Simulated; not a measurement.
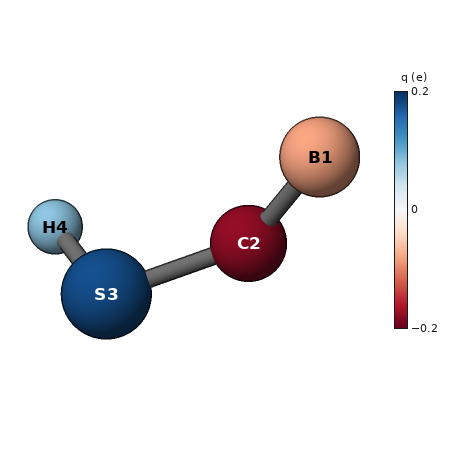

Atoms are coloured by their Mulliken charges. The computed structure is the end point of a PBE-D4/def2-SVP optimisation. No frequency run is at hand to confirm it as a minimum. Method: RKS PBE-D4/def2-SVP.

Question: Which atom carries the highest charge (most positive or least negative)?

Answer: S3 (0.18 e).

Question: And the lowest?

Answer: C2 (−0.18 e).

Give the Mulliken charges atom by atom.

| atom | value (e) |
| --- | --- |
| B1 | −0.08 |
| C2 | −0.18 |
| S3 | 0.18 |
| H4 | 0.08 |

Mulliken values depend strongly on the basis set and can even reverse the polarity of a bond.

Cost: the run behind this (4 atoms in its input) took 4.9 s (wall time) on 2 threads of Arm Neoverse V1. The host was shared, so the time is rough. The program was a development build.
